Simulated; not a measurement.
# CH6BFS: the cost of one run

Program: an electronic-structure code. Level of theory: RKS B3LYP/def2-SVP. These are calculated values, not measurements.

### 1 The starting structure

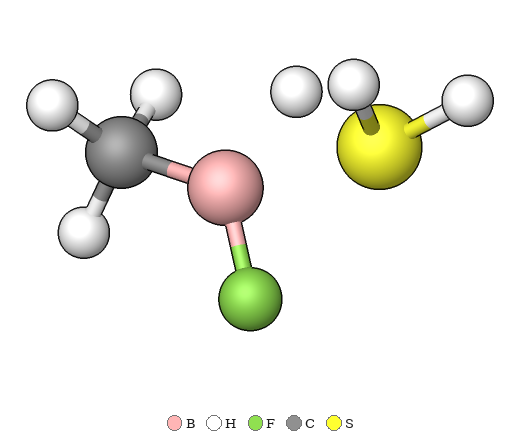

The starting structure, seen from a free direction (boron pink, hydrogen white, fluorine green, carbon grey, sulfur yellow).

Structure file:

```xyz
10

B     0.0000    0.0000    0.0000
H     0.0000    0.0000    1.5400
F     1.1431    0.0000   -0.6600
C    -1.3856    0.0000   -0.8000
H    -1.9458   -0.9305   -0.5708
H    -1.9898    0.8797   -0.4946
H    -1.1839    0.0508   -1.8903
S     0.0982    2.0760    0.6906
H     0.6507    2.1151    1.9763
H     0.0413    0.8741    1.6662
```

### 2 Pulling towards end A

Springs on the bonds that form and break draw the guess towards this end; the thresholds are loose.

File input.yaml:

```yaml
crystal:
  periodic: [false, false, false]
  atoms:
    - { symbol: B, position_ang: [0.0, 0.0, 0.0] }
    - { symbol: H, position_ang: [0.0, 0.0, 1.54] }
    - { symbol: F, position_ang: [1.1431, 0.0, -0.66] }
    - { symbol: C, position_ang: [-1.3856, 0.0, -0.8] }
    - { symbol: H, position_ang: [-1.9458, -0.9305, -0.5708] }
    - { symbol: H, position_ang: [-1.9898, 0.8797, -0.4946] }
    - { symbol: H, position_ang: [-1.1839, 0.0508, -1.8903] }
    - { symbol: S, position_ang: [0.0982, 2.076, 0.6906] }
    - { symbol: H, position_ang: [0.6507, 2.1151, 1.9763] }
    - { symbol: H, position_ang: [0.0413, 0.8741, 1.6662] }
basis:
  gaussian: { orbitals: def2-SVP }
hamiltonian:
  xc: b3lyp
relax:
  f_tol: 0.15
  max_steps: 25
  restrain:
    - { distance: [0, 7], at: 3.09, k: 30.0 }
    - { distance: [9, 1], at: 1.86, k: 30.0 }
    - { distance: [0, 1], at: 1.19, k: 30.0 }
    - { distance: [9, 7], at: 1.4, k: 30.0 }
```

On the command line:

```bash
$ dft run input.yaml --threads 2 --pin off --max-ram 3072MiB --backend cpu --events-out ev --progress --plain --runs-dir out
```

What time and memory should one allow on 2 threads of Arm Neoverse V1, shared host?

About 28 s, with a peak of 0.17 GiB.
